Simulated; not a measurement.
# Simulated scanning tunnelling microscopy of Cu(100)-(2x1)-O, hollow site

Constant-current images of Cu(100)-(2x1)-O, hollow site, simulated with PBEsol, 12 × 24 k-points in the plane, at a sample bias of −1.2 V and +1.2 V. Heights count from the topmost atom.

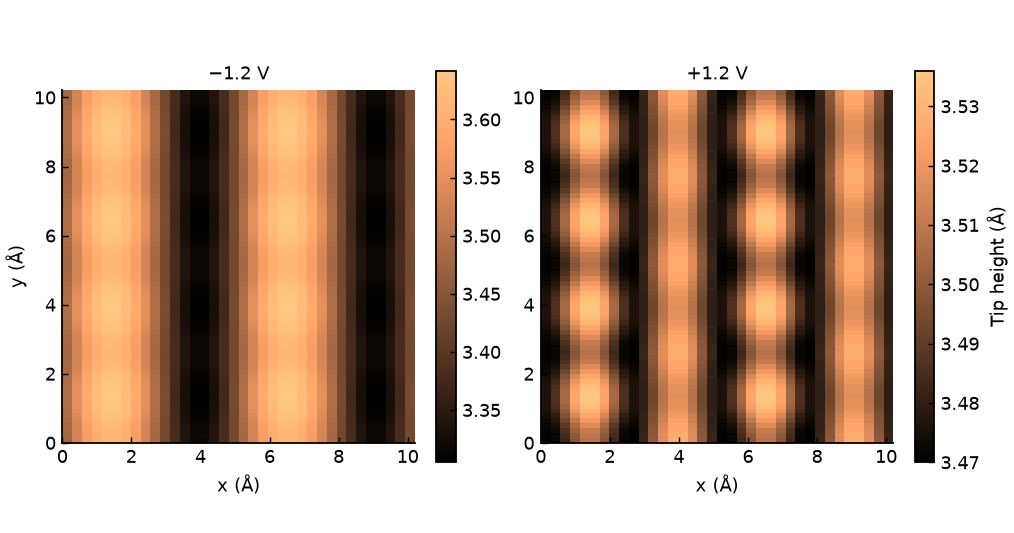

At −1.2 V, where electrons tunnel out of filled states of the sample, the tip stands highest along rows of O atoms, and its height varies by 0.34 Å. At +1.2 V, where electrons tunnel into empty states of the sample, the tip stands highest over an O atom of the outermost layer, and its height varies by 0.07 Å. The images rest on the density of states at the tip's centre (Tersoff–Hamann), without a real tip's shape or forces.

Measured cost: 84 s on 4 threads of Intel Xeon at 2.60GHz (Ice Lake), shared host (SCF and DOS, PBEsol, Cu8O, 9 atoms, k-mesh 12×24×1, cutoff 420 eV).
